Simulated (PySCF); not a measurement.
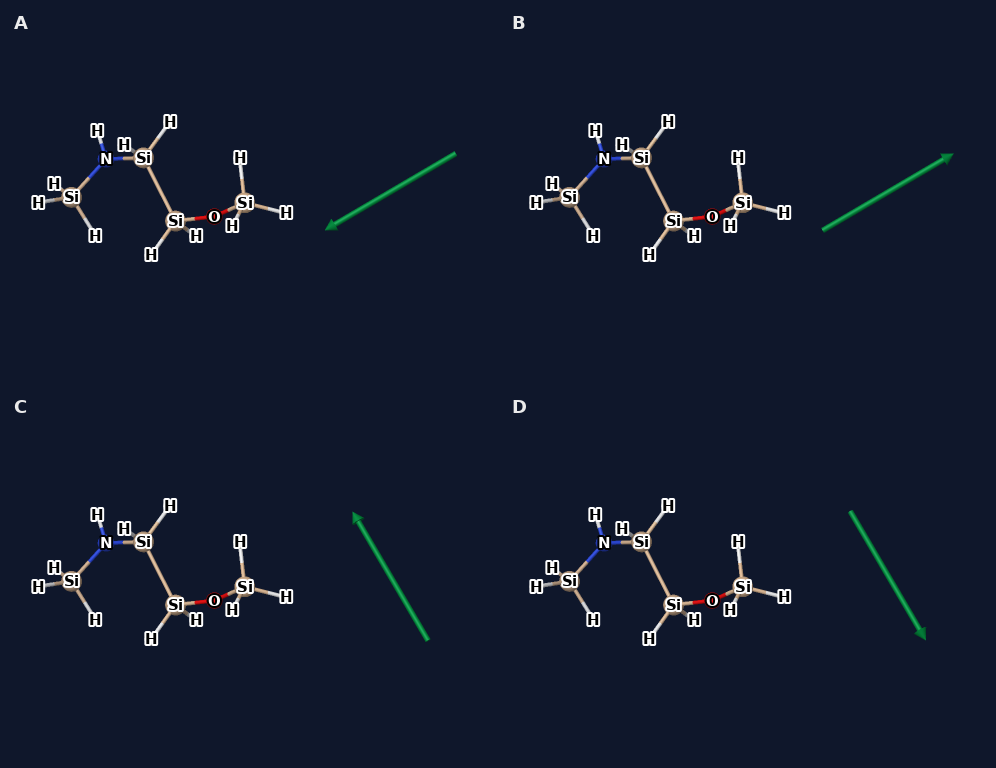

The same molecule four times, each with an arrow. Computed geometry: GFN2-xTB optimisation. No frequency run is at hand to confirm it as a minimum. Properties computed with PBE0/pcSseg-1, gas phase (PySCF 2.14.0).

> Which arrow points along the dipole moment, from the negative to the positive end?

C. The dipole moment is 1.01 D.

The geometry is semi-empirical. Around Si such bond lengths and angles can be off by a tenth of an ångström or more and by several degrees, and values that hang on the shape move with them.

Timing: the PBE0/pcSseg-1 NMR shielding run behind this (17 atoms in its input) needed 50 s on one thread of Arm Neoverse N1, with a peak memory of 0.83 GiB. The host was shared with other jobs.
